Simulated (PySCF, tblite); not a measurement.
# C5H5Br: geometry, infrared bands, NMR shifts and spin-spin couplings

Wanted: the infrared bands, NMR shifts and spin-spin couplings of C5H5Br (`Br[C@H]1CC12C=C2`), by calculation.

Programs: tblite 0.8.0 and PySCF 2.14.0, with density-fitted response routines of our own. Each step states its level of theory. These are calculated values for one molecule in the gas phase, unless marked as measured. Atoms are numbered from 0 throughout.

**1. Starting geometry**

11 atoms, charge 0, multiplicity 1; geometry from: force field or distance geometry start.

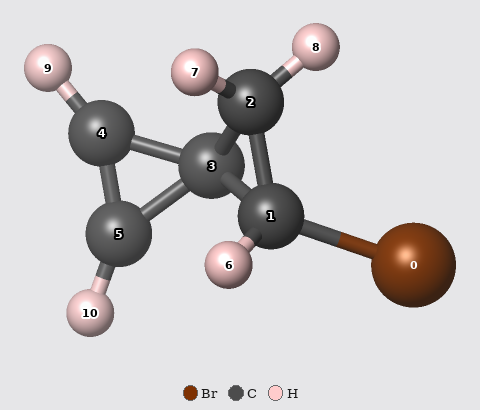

The starting geometry (bromine brown, carbon dark grey, hydrogen pink), atoms numbered.

**2. Optimising the geometry with GFN2-xTB**

What the job is given:

```
{"job": {"kind": "relax", "xc": "GFN2-xTB", "basis": "xTB"}, "charge": 0, "multiplicity": 1}
Br     2.651500    -1.031500    -0.494200
C      1.080000    -0.244600     0.288100
C      0.579500     1.005200    -0.256900
C     -0.189400    -0.273000    -0.553700
C     -1.580700     0.030900    -0.270900
C     -1.143900    -1.070400     0.213500
H      1.028800    -0.366600     1.370800
H      0.185200     1.743600     0.445800
H      1.091200     1.465000    -1.096000
H     -2.384500     0.710100    -0.432800
H     -1.312300    -1.966000     0.760400
```

Launch:

```console
$ OMP_NUM_THREADS=1 python probes_run.py task.json out
```

The driver reads the jobs from task.json and runs them one after another.

Log:

```text
step      E/eV     max force
  0    -464.09284    8.504
  1    -464.98210    3.626
  2    -464.90503    8.454
  3    -465.19473    0.490
  4    -465.20974    0.337
  5    -465.22601    0.295
  6    -465.23899    0.349
  7    -465.25685    0.417
  8    -465.26881    0.350
  9    -465.27905    0.321
 10    -465.28657    0.311
 11    -465.29782    0.425
 12    -465.32075    0.785
 13    -465.33391    1.835
 14    -465.37952    1.080
 15    -465.43020    0.885
 16    -465.28038    4.732
 17    -465.53821    1.582
 18    -465.59531    0.761
 19    -465.56288    3.320
 20    -465.70774    0.993
 21    -465.75419    0.851
 22    -465.87474    1.297
 23    -465.92068    0.598
 24    -465.97118    0.964
 25    -466.06647    1.359
 26    -466.09481    1.048
 27    -466.11926    0.362
 28    -466.13774    0.345
 29    -466.15199    0.536
 30    -466.16943    0.644
 31    -466.18763    0.550
 32    -466.20142    0.399
 33    -466.21093    0.310
 34    -466.21969    0.310
 35    -466.22853    0.258
 36    -466.23734    0.292
 37    -466.24530    0.231
 38    -466.25186    0.231
 39    -466.25728    0.246
 40    -466.26255    0.386
 41    -466.26800    0.404
 42    -466.27590    0.312
 43    -466.28295    0.187
 44    -466.29199    0.272
 45    -466.30902    0.449
 46    -466.30811    1.548
 47    -466.34323    0.784
 48    -466.37625    0.899
 49    -466.42288    1.734
 50    -466.54106    1.846
 51    -466.74883    2.082
 52    -466.93330    2.131
 53    -467.12332    1.351
 54    -467.21271    1.987
 55    -467.35347    1.277
 56    -467.46590    1.294
 57    -467.53222    2.170
 58    -467.61721    1.016
 59    -467.67317    0.776
 60    -467.74872    0.918
 61    -467.84039    0.760
 62    -467.90437    0.638
 63    -467.94454    0.559
 64    -467.96453    0.712
 65    -467.98567    0.567
 66    -468.00640    0.499
 67    -468.02816    0.440
 68    -468.03834    0.341
 69    -468.04995    0.404
 70    -468.05859    0.275
 71    -468.06480    0.226
 72    -468.06985    0.187
 73    -468.07229    0.147
 74    -468.07340    0.066
 75    -468.07388    0.049
 76    -468.07416    0.041
 77    -468.07430    0.040
 78    -468.07440    0.043
 79    -468.07449    0.047
 80    -468.07456    0.041
 81    -468.07462    0.032
 82    -468.07468    0.022
 83    -468.07474    0.021
 84    -468.07478    0.022
 85    -468.07480    0.014
 86    -468.07482    0.016
 87    -468.07483    0.015
 88    -468.07485    0.016
 89    -468.07487    0.012
 90    -468.07487    0.010
```

Along the way: (not every step is listed) (the energy doesn't fall at every step)

```tsv
step	energy from step 0 (eV)	largest force (eV/Å)
0	0.0000	8.5036
1	-0.8893	3.6259
2	-0.8122	8.4543
3	-1.1019	0.4903
4	-1.1169	0.3366
5	-1.1332	0.2952
6	-1.1461	0.3495
7	-1.1640	0.4173
8	-1.1760	0.3505
15	-1.3374	0.8849
22	-1.7819	1.2972
29	-2.0591	0.5355
36	-2.1445	0.2919
43	-2.1901	0.1875
50	-2.4482	1.8458
57	-3.4394	2.1698
64	-3.8717	0.7117
71	-3.9720	0.2263
78	-3.9816	0.0431
85	-3.9820	0.0143
86	-3.9820	0.0156
87	-3.9820	0.0149
88	-3.9820	0.0164
89	-3.9820	0.0117
90	-3.9820	0.0099
```

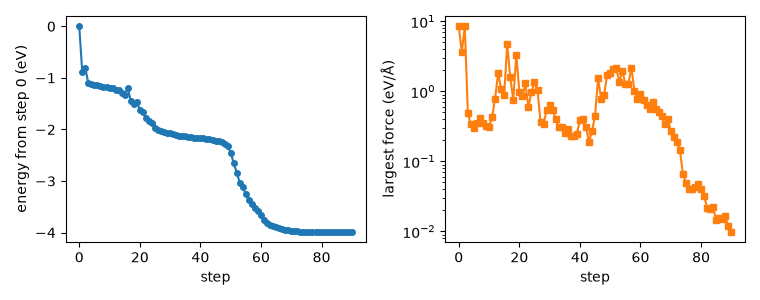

Energy and force, step by step.

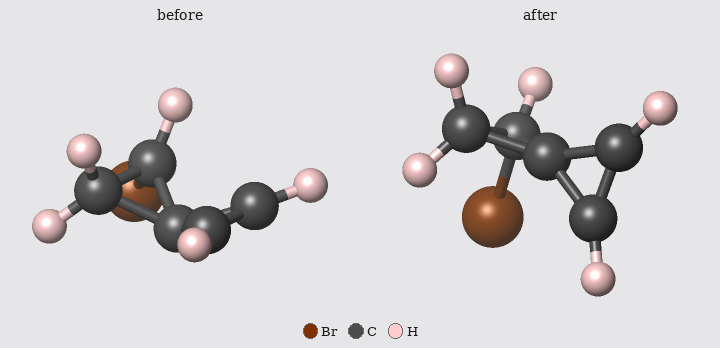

Before and after, at one scale.

Close pairs (by a distance rule), those that changed most:

```tsv
bond	before (Å)	after (Å)	change (Å)
C1–C2	1.452	1.522	+0.069
C1–C3	1.523	1.471	-0.052
C2–C3	1.521	1.480	-0.040
C4–C5	1.280	1.309	+0.029
C3–C4	1.452	1.480	+0.028
C3–C5	1.461	1.481	+0.020
Br0–C1	1.924	1.938	+0.014
C2–H7	1.093	1.082	-0.011
```

The next job starts from the end point, and lists it.

**3. Infrared spectrum with GFN2-xTB**

What the job is given:

```
{"job": {"kind": "ir", "xc": "GFN2-xTB", "basis": "xTB"}, "charge": 0, "multiplicity": 1}
Br     2.125618    -0.806003    -1.521443
C      1.199387    -0.270431     0.094077
C      0.621678     1.135536     0.164247
C     -0.255109    -0.053054     0.062382
C     -1.445970    -0.524839    -0.678772
C     -1.493752    -0.639074     0.624370
H      1.694088    -0.690229     0.959202
H      0.712424     1.665225     1.103097
H      0.736860     1.769597    -0.703909
H     -1.884303    -0.654356    -1.637362
H     -2.005497    -0.929701     1.508148
```

Log:

```text
mode    cm-1     km/mol
  1     115.8      1.90
  2     210.8      1.67
  3     306.6      5.64
  4     343.6      1.26
  5     426.0      1.48
  6     587.3      4.18
  7     685.8      0.17
  8     702.0      2.53
  9     738.8     32.71
 10     838.2      0.42
 11     902.8      4.11
 12     937.2      3.14
 13     943.5      7.00
 14     985.4      9.72
 15    1027.2      6.61
 16    1060.3      3.13
 17    1071.5      0.75
 18    1108.1      2.75
 19    1206.3     68.45
 20    1426.3      4.84
 21    1516.2      9.57
 22    1780.2     19.34
 23    3044.5      7.98
 24    3063.8     17.51
 25    3078.9     17.54
 26    3226.4      2.70
 27    3250.7      1.70
```

The strongest bands and the atoms that carry them (share of the mass-weighted mode):

```tsv
cm⁻¹	km/mol	atoms
739	32.7	H9 43 %, H10 34 %, C4 11 %
985	9.7	C3 27 %, C1 21 %, H7 20 %
1206	68.5	H6 74 %, C1 16 %
1516	9.6	C3 46 %, C4 14 %, C5 14 %, C2 13 %
1780	19.3	C4 33 %, C5 33 %, C3 21 %
3044	8.0	H6 89 %
3064	17.5	H7 84 %
3079	17.5	H8 82 %
```

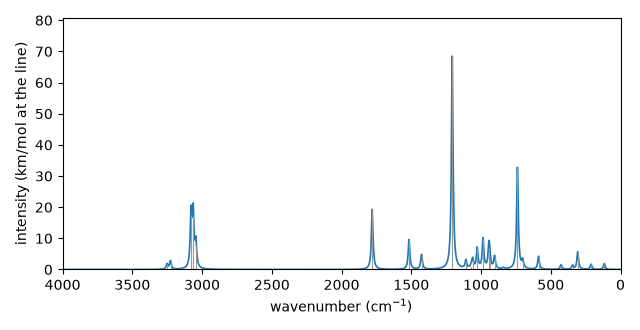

The infrared spectrum from these modes, unscaled. Lines are broadened to a width of 14 cm⁻¹ (Lorentzian).

**4. NMR shieldings: PBE0/pcSseg-1**

Settings changed since step 3:

```diff
@@ -1,2 +1,2 @@
-{"job": {"kind": "ir", "xc": "GFN2-xTB", "basis": "xTB"}, "charge": 0, "multiplicity": 1}
+{"job": {"kind": "nmr", "xc": "PBE0", "basis": "pcSseg-1"}, "charge": 0, "multiplicity": 1}
 Br     2.125618    -0.806003    -1.521443
```

With the program's defaults for keys left out, this is: GIAO PBE0/pcSseg-1 NMR shielding, non-relativistic, gas phase.

Log:

```text
coarse grid: 45592 points
cycle   1  E = -2766.6958760291  dE = -1.170e-01  |g| = 7.200e-01  |ddm| = 3.194e+00
cycle   2  E = -2766.7030896900  dE = -7.214e-03  |g| = 4.127e-01  |ddm| = 5.716e-01
cycle   3  E = -2766.7212110810  dE = -1.812e-02  |g| = 1.383e-01  |ddm| = 4.198e-01
cycle   4  E = -2766.7253599332  dE = -4.149e-03  |g| = 3.210e-02  |ddm| = 1.771e-01
cycle   5  E = -2766.7255771687  dE = -2.172e-04  |g| = 9.156e-03  |ddm| = 3.506e-02
cycle   6  E = -2766.7255968823  dE = -1.971e-05  |g| = 2.474e-03  |ddm| = 1.120e-02
cycle   7  E = -2766.7255981509  dE = -1.269e-06  |g| = 9.374e-04  |ddm| = 2.860e-03
final grid: 95976 points
cycle   8  E = -2766.7256138874  dE =  3.267e-07  |g| = 1.529e-03  |ddm| = 2.636e-03
cycle   9  E = -2766.7256126429  dE =  1.245e-06  |g| = 2.709e-03  |ddm| = 3.478e-03
cycle  10  E = -2766.7256144523  dE = -1.809e-06  |g| = 2.200e-04  |ddm| = 2.254e-03
cycle  11  E = -2766.7256144635  dE = -1.112e-08  |g| = 1.283e-05  |ddm| = 2.225e-04
cycle  12  E = -2766.7256144635  dE = -3.683e-11  |g| = 5.583e-06  |ddm| = 2.505e-05
converged SCF energy = -2766.7256144635

GIAO shielding tensors (ppm)
atom      isotropic    diamagn.    paramagn.     s11        s22        s33       span
  0 Br    2266.614    3121.558    -854.944   1694.327   2062.485   3043.030   1348.703
  1 C      146.898     247.468    -100.570    100.412    132.788    207.494    107.082
  2 C      168.010     248.729     -80.719    133.418    167.750    202.861     69.443
  3 C      159.843     242.732     -82.889     86.622    161.959    230.948    144.327
  4 C       63.624     252.292    -188.668    -75.668     87.071    179.468    255.136
  5 C       65.396     253.154    -187.758    -73.061     92.163    177.087    250.149
  6 H       28.504      29.484      -0.981     20.086     27.520     37.905     17.819
  7 H       30.438      29.702       0.736     24.837     27.248     39.229     14.392
  8 H       30.710      29.451       1.259     24.814     30.084     37.231     12.417
  9 H       24.221      31.196      -6.974     21.845     24.764     26.055      4.209
 10 H       24.526      31.521      -6.995     21.976     24.762     26.841      4.864
```

It took 34 s on 1 thread of Arm Neoverse N1, shared host; peak memory 0.69 GiB.

Shifts follow as δ = σ(reference) − σ, with reference shieldings (ppm) from runs at the same level and on the same kind of geometry: ¹H TMS 31.72, ¹³C TMS 186.9, ⁷⁹Br HBr 2622. The references are single molecules in the gas phase.

```tsv
atoms	environment	σ (ppm)	δ (ppm)	δ scaled to CDCl3
C4	alkene CH	63.6	123.3	118.4
C5	alkene CH	65.4	121.5	116.7
C1	three-membered-ring carbon bearing a halogen	146.9	40.0	22.3
C3	three-membered-ring carbon	159.8	27.1	24.5
C2	three-membered-ring carbon	168.0	18.9	16.5
H9	hydrogen on an alkene CH	24.22	7.50	7.17
H10	hydrogen on an alkene CH	24.53	7.19	6.88
H6	hydrogen on a three-membered-ring carbon bearing a halogen	28.50	3.21	3.13
H7	hydrogen on a three-membered-ring carbon	30.44	1.28	1.31
H8	hydrogen on a three-membered-ring carbon	30.71	1.01	1.05
Br0	bromine bonded to C	2267	355	–
```

The scaled column applies a straight-line fit of computed shieldings to shifts measured in CDCl3, with any fitted terms for Cl, Br or S neighbours (root-mean-square error 0.16 ppm for H, 1.9 ppm for C).

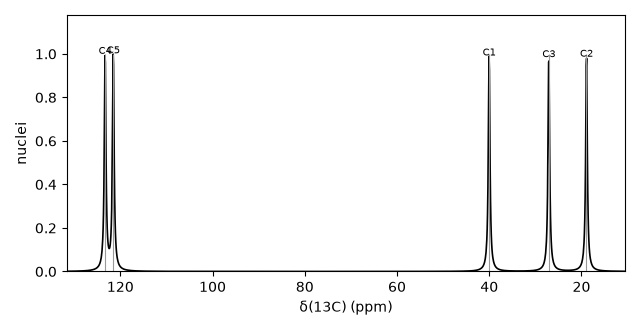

¹³C lines at the computed shifts, without couplings. Lines are broadened to a width of 0.42 ppm (Lorentzian).

The run also stored atomic charges by several schemes (e):

```tsv
atoms	Mulliken	IAO	Hirshfeld	ESP fit
Br0	-0.14	-0.07	-0.07	-0.11
C1	-0.19	-0.20	-0.04	-0.29
C2	-0.10	-0.31	-0.10	-0.32
C3	-0.06	0.01	-0.02	0.27
C4	-0.04	-0.13	-0.03	-0.25
C5	-0.06	-0.14	-0.03	-0.23
```

Hirshfeld charges:

```tsv
atom	value (e)
Br0	-0.07
C1	-0.04
C2	-0.10
C3	-0.02
C4	-0.03
C5	-0.03
H6	0.05
H7	0.05
H8	0.04
H9	0.08
H10	0.08
```

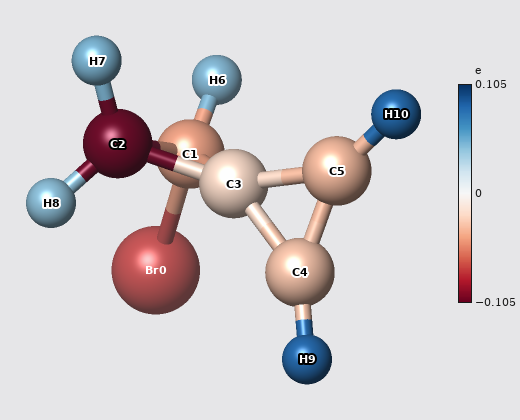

Hirshfeld charges, as colours on the atoms.

Mayer bond orders: Br0–C1 1.00, C1–C2 0.90, C2–C3 0.90, C3–C4 0.88, C4–C5 1.74, C3–C1 0.86, C5–C3 0.88.

Ring of atoms C1, C2, C3: NICS(0) -33.2, NICS(1) -5.8, NICS(1)zz -16.3 ppm (means of both faces).

The two faces differ (NICS(1)zz -19.2 and -13.3 ppm).

In rings of three or four atoms NICS is ruled by the nearby σ bonds, so it says little on aromaticity.

Ring of atoms C3, C4, C5: NICS(0) -28.3, NICS(1) -6.4, NICS(1)zz -12.8 ppm (means of both faces).

In rings of three or four atoms NICS is ruled by the nearby σ bonds, so it says little on aromaticity.

Orbitals, density, ELF and potential are computed afterwards from the orbital file.

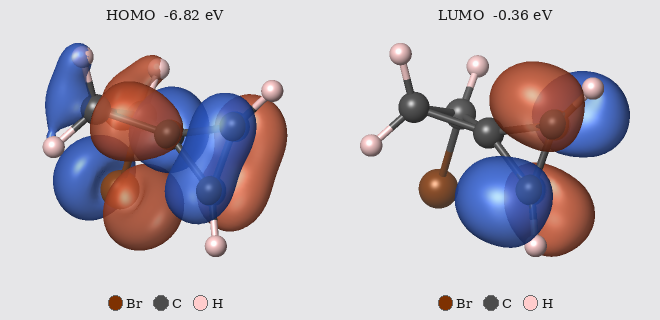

Frontier orbitals at PBE0/pcSseg-1; each surface holds 70 % of the orbital's density, blue and red mark the sign.

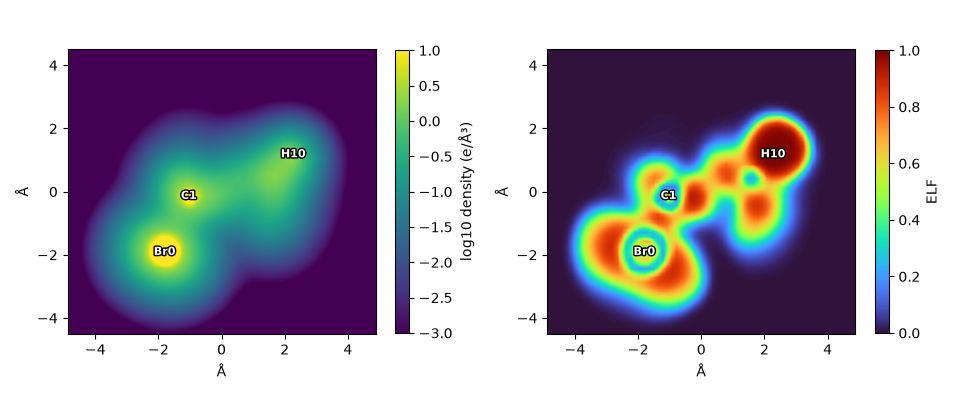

Density (left) and ELF (right) in a plane through or near 3 of the atoms.

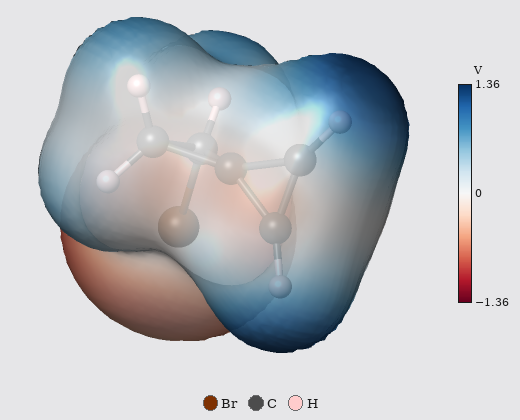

Electrostatic potential on the surface of density 0.002 e/bohr³; red is low, blue high. It runs from -0.85 V near Br0 to 1.36 V near H10.

**5. Spin-spin couplings: B3LYP/pcSseg-1+pcJ-1**

Settings changed since step 4:

```diff
@@ -1,2 +1,2 @@
-{"job": {"kind": "nmr", "xc": "PBE0", "basis": "pcSseg-1"}, "charge": 0, "multiplicity": 1}
+{"job": {"kind": "j", "xc": "B3LYP", "basis": "pcJ-1"}, "charge": 0, "multiplicity": 1}
 Br     2.125618    -0.806003    -1.521443
```

Level: B3LYP/pcJ-1 Br:pcSseg-1 indirect spin-spin coupling, non-relativistic, gas phase.

Log:

```text
coarse grid: 45592 points
cycle   1  E = -2767.2825005101  dE = -1.867e-01  |g| = 7.772e-01  |ddm| = 3.022e+00
cycle   2  E = -2767.2824467901  dE =  5.372e-05  |g| = 5.026e-01  |ddm| = 6.573e-01
cycle   3  E = -2767.3122764894  dE = -2.983e-02  |g| = 1.779e-01  |ddm| = 5.311e-01
cycle   4  E = -2767.3193302991  dE = -7.054e-03  |g| = 4.542e-02  |ddm| = 2.223e-01
cycle   5  E = -2767.3197751385  dE = -4.448e-04  |g| = 1.395e-02  |ddm| = 4.960e-02
cycle   6  E = -2767.3198207023  dE = -4.556e-05  |g| = 3.180e-03  |ddm| = 1.553e-02
cycle   7  E = -2767.3198226865  dE = -1.984e-06  |g| = 1.253e-03  |ddm| = 3.347e-03
final grid: 95976 points
cycle   8  E = -2767.3198201175  dE =  9.113e-07  |g| = 2.326e-03  |ddm| = 3.225e-03
cycle   9  E = -2767.3198161387  dE =  3.979e-06  |g| = 4.639e-03  |ddm| = 5.260e-03
cycle  10  E = -2767.3198214364  dE = -5.298e-06  |g| = 2.840e-04  |ddm| = 3.525e-03
cycle  11  E = -2767.3198214557  dE = -1.934e-08  |g| = 2.007e-05  |ddm| = 2.854e-04
cycle  12  E = -2767.3198214558  dE = -5.548e-11  |g| = 5.522e-06  |ddm| = 2.687e-05
converged SCF energy = -2767.3198214558

Indirect spin-spin couplings (Hz)
  i      j    bonds     total        FC       PSO       DSO        SD
  1 C    2 C    1     10.204    10.049    -0.129     0.284         -
  1 C    3 C    1     26.008    27.514    -1.864     0.358         -
  1 C    4 C    2     -1.830    -1.441    -0.379    -0.010         -
  1 C    5 C    2     -1.230    -1.296     0.078    -0.012         -
  1 C    6 H    1    196.206   195.445    -0.688     1.450         -
  1 C    7 H    2     -3.382    -3.883     0.553    -0.051         -
  1 C    8 H    2     -4.104    -4.521     0.422    -0.005         -
  1 C    9 H    3     -0.770    -0.777     0.215    -0.207         -
  1 C   10 H    3     -1.288    -1.443     0.337    -0.182         -
  2 C    3 C    1     25.709    26.663    -1.238     0.284         -
  2 C    4 C    2     -1.557    -1.452    -0.061    -0.044         -
  2 C    5 C    2     -1.786    -1.791     0.057    -0.052         -
  2 C    6 H    2     -1.549    -1.876     0.486    -0.159         -
  2 C    7 H    1    162.031   160.392     0.712     0.927         -
  2 C    8 H    1    169.682   168.130     0.544     1.008         -
  2 C    9 H    3     -0.991    -1.016     0.298    -0.273         -
  2 C   10 H    3     -0.895    -0.948     0.346    -0.293         -
  3 C    4 C    1     20.244    21.287    -1.291     0.248         -
  3 C    5 C    1     16.808    17.896    -1.329     0.240         -
  3 C    6 H    2     -1.533    -1.633     0.153    -0.053         -
  3 C    7 H    2     -3.849    -3.949     0.237    -0.138         -
  3 C    8 H    2     -3.982    -4.097     0.177    -0.063         -
  3 C    9 H    2      1.539     1.409     0.579    -0.449         -
  3 C   10 H    2      1.816     1.716     0.580    -0.480         -
  4 C    5 C    1     59.644    66.262    -6.775     0.157         -
  4 C    6 H    3      1.781     1.926     0.207    -0.353         -
  4 C    7 H    3      4.126     4.195     0.317    -0.387         -
  4 C    8 H    3      6.791     6.725     0.121    -0.055         -
  4 C    9 H    1    244.068   244.572    -1.315     0.810         -
  4 C   10 H    2      1.410     1.825     0.465    -0.880         -
  5 C    6 H    3      4.821     4.687     0.188    -0.054         -
  5 C    7 H    3      6.739     6.684     0.175    -0.120         -
  5 C    8 H    3      4.050     4.100     0.322    -0.373         -
  5 C    9 H    2      1.746     2.131     0.490    -0.874         -
  5 C   10 H    1    240.665   241.135    -1.236     0.766         -
  6 H    7 H    3      8.465     8.099     0.262     0.105         -
  6 H    8 H    3      3.710     3.432     2.557    -2.279         -
  6 H    9 H    4      1.504     1.553     1.561    -1.610         -
  6 H   10 H    4      0.770     0.593     0.490    -0.313         -
  7 H    8 H    2     -8.468    -8.957     3.058    -2.569         -
  7 H    9 H    4      1.970     1.982     1.588    -1.601         -
  7 H   10 H    4      1.531     1.505     0.553    -0.527         -
  8 H    9 H    4      1.590     1.491     0.425    -0.325         -
  8 H   10 H    4      2.214     2.191     1.590    -1.567         -
  9 H   10 H    3      1.593     1.598     2.565    -2.571         -
```

It took 58 s on 1 thread of Arm Neoverse N1, shared host; peak memory 0.91 GiB.

Couplings of 1 Hz or more, nine at most for each number of bonds (isotopes 13C, 1H):

```tsv
pair	bonds	J (Hz)	Fermi contact (Hz)	dihedral (°)
C4–H9	1	244.1	244.6	–
C5–H10	1	240.7	241.1	–
C1–H6	1	196.2	195.4	–
C2–H8	1	169.7	168.1	–
C2–H7	1	162.0	160.4	–
C4–C5	1	59.6	66.3	–
C1–C3	1	26.0	27.5	–
C2–C3	1	25.7	26.7	–
C3–C4	1	20.2	21.3	–
H7–H8	2	-8.5	-9.0	–
C1–H8	2	-4.1	-4.5	–
C3–H8	2	-4.0	-4.1	–
C3–H7	2	-3.8	-3.9	–
C1–H7	2	-3.4	-3.9	–
C1–C4	2	-1.8	-1.4	–
C3–H10	2	1.8	1.7	–
C2–C5	2	-1.8	-1.8	–
C5–H9	2	1.7	2.1	–
H6–H7	3	8.5	8.1	-1
C4–H8	3	6.8	6.7	-28
C5–H7	3	6.7	6.7	30
C5–H6	3	4.8	4.7	-31
C4–H7	3	4.1	4.2	119
C5–H8	3	4.0	4.1	-117
H6–H8	3	3.7	3.4	140
C4–H6	3	1.8	1.9	-116
H9–H10	3	1.6	1.6	0
H8–H10	4	2.2	2.2	–
H7–H9	4	2.0	2.0	–
H8–H9	4	1.6	1.5	–
H7–H10	4	1.5	1.5	–
H6–H9	4	1.5	1.6	–
```

The spin-dipole term was not solved, so all couplings lack that part.

The response was solved for the nuclei of C, H alone, so couplings that need other nuclei can be missing.

Quadrupole couplings from the field gradients of the same density:

```tsv
atom	isotope	eQq/h (MHz)	η
Br0	79Br	572.0	0.01
```

Shifts (PBE0/pcSseg-1, scaled to CDCl3) and these couplings together give the proton spectrum at 600 MHz below. H–H couplings in it are scaled by factors fitted to measured ones, so they differ from the table. Couplings to quadrupolar nuclei are left out.

¹H NMR δ 7.17 (quint, J = 1.6 Hz, 1H), 6.88 (q, J = 1.7 Hz, 1H), 3.13 (ddd, J = 7.8, 3.4, 1.5 Hz, 1H), 1.31 (tt, J = 7.8, 1.8 Hz, 1H), 1.05 (ddt, J = 7.8, 3.4, 1.9 Hz, 1H).

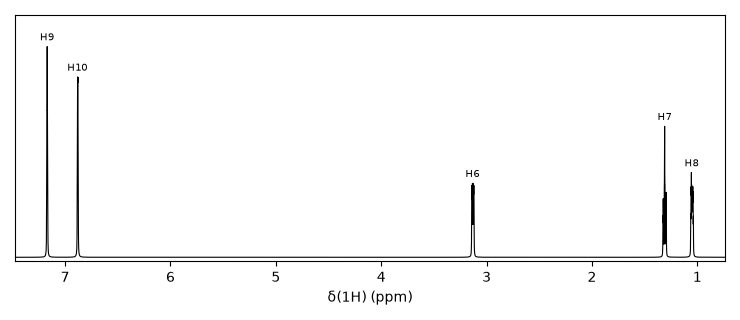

Simulated proton spectrum at 600 MHz, by exact diagonalisation of each spin system; lines 1.2 Hz wide, exchangeable protons uncoupled.

**6. Results**

| quantity | value |
| --- | --- |
| strongest single infrared mode (GFN2-xTB) | 1206 cm⁻¹, 68 km/mol |
| zero-point energy (GFN2-xTB) | 49.4 kcal/mol |
| ¹³C shifts against TMS (PBE0/pcSseg-1) | 123.3, 121.5, 40.0, 27.1, 18.9 ppm |
| ¹H shifts against TMS (PBE0/pcSseg-1) | 7.50, 7.19, 3.21, 1.28, 1.01 ppm |
| ⁷⁹Br shifts against HBr (PBE0/pcSseg-1) | 355 ppm |
| surface potential, least and greatest | -0.85 V and 1.36 V |
| largest coupling of the table (B3LYP/pcSseg-1+pcJ-1) | ¹J(C,H) C4–H9, 244.1 Hz |

What this shows: Over 90 steps the energy fell by 3.982 eV; of the close pairs, C1–C2 changed most, 1.452 to 1.522 Å. No mode is imaginary among the 27: a minimum at this level. The strongest single mode, at 1206 cm⁻¹, moves mainly H6. Unscaled tight-binding wavenumbers are off by several per cent, some by more. Its intensities can rank the bands wrongly. C1 stands next to heavy halogen, whose spin-orbit shielding this run leaves out, so the computed shift lies too far downfield, most of all for carbon beside Br or I. At PBE0/pcSseg-1: The widest tensor belongs to Br0: span 1349 ppm, with a paramagnetic part of -855 ppm. By nearest atom (PBE0/pcSseg-1), the HOMO sits on Br0 23 %; 4 C atoms about 14 % each and the LUMO on C4, C5 about 34 % each; H9, H10 about 12 % each. In the run at B3LYP/pcSseg-1+pcJ-1, the largest coupling of the table is C4–H9, 244.1 Hz, of which the Fermi-contact term gives 244.6 Hz. Couplings across rotatable bonds belong to this one conformer; where others are populated, the observed values are averages. Spin-orbit coupling is left out, which matters for shieldings and couplings at and beside the heavy atoms.
